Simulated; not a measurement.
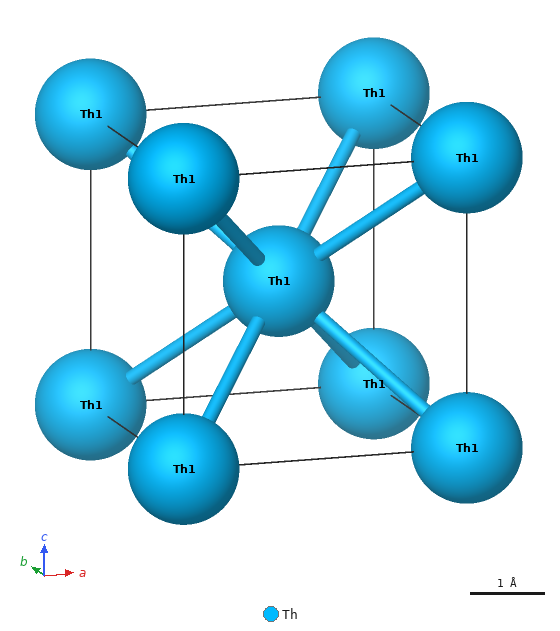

This is crystalline Th (set up in Im-3m). The picture is a ball-and-stick view of the conventional cell (2 times the calculation's cell), seen slightly off an axis. Lengths and directions refer to the drawn axes.

Level of theory: DFT, r2SCAN, all-electron PAW with datasets made for the crystal, scalar-relativistic. Settings: plane-wave cutoff 320 eV; k-point mesh 13 × 13 × 13; occupations fermi dirac; smearing width 0.05 eV; no spin polarisation.

Now this is done to it. All lengths are scaled by +1.3 % (volume +4.0 %), the atoms keeping their fractional coordinates. No relaxation follows.

> What is the effect?

Some distances before and after: Th–Th 3.496 → 3.542 Å. The space group stays Im-3m (No. 229). Energy change: +16.3 meV per atom. Pressure: −0.9 GPa before, −2.9 GPa after. All forces vanish by symmetry.

Time and hardware: of two timed runs behind this, the shorter needed 46 s of wall time and the longer 56 s, on one thread (processor not recorded). The program was a development build.
